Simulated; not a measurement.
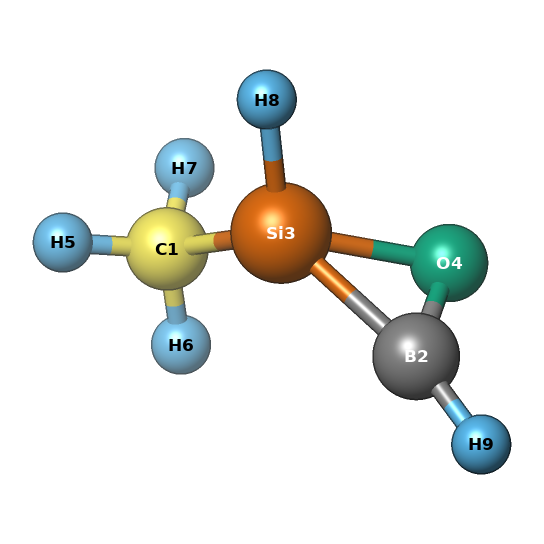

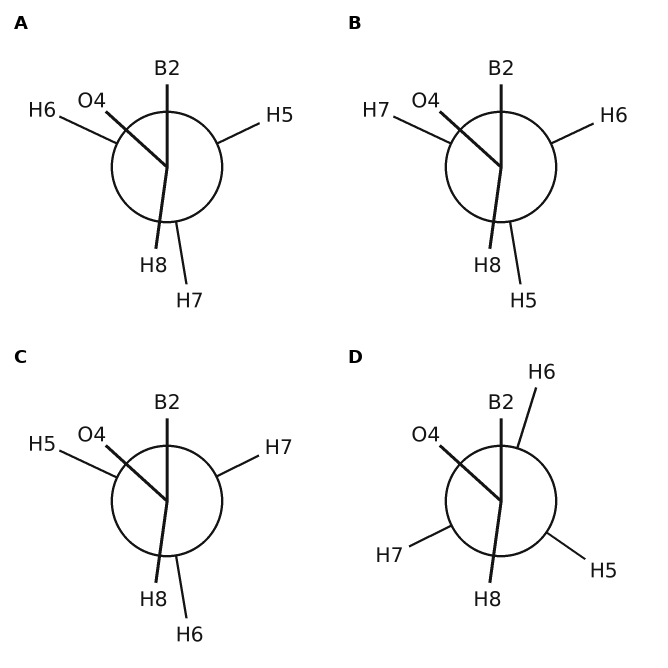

Atoms fade into the background with distance from the viewer. Bonds that would overlap in a projection are set slightly apart. The geometry was computed by an optimisation with PBE0-D4/def2-TZVP. No frequency run is at hand to confirm it as a minimum.

Question: Which Newman projection shows the view along Si3–C1, with Si3 in front?

Answer: D. The torsion angle O4–Si3–C1–H5 is 172°, antiperiplanar (anti).

Timing: the PBE0-D4/def2-TZVP run behind this (9 atoms in its input) took 25 s (wall time) on 2 threads of Arm Neoverse V2. The host was shared with other jobs. The program was a development build.
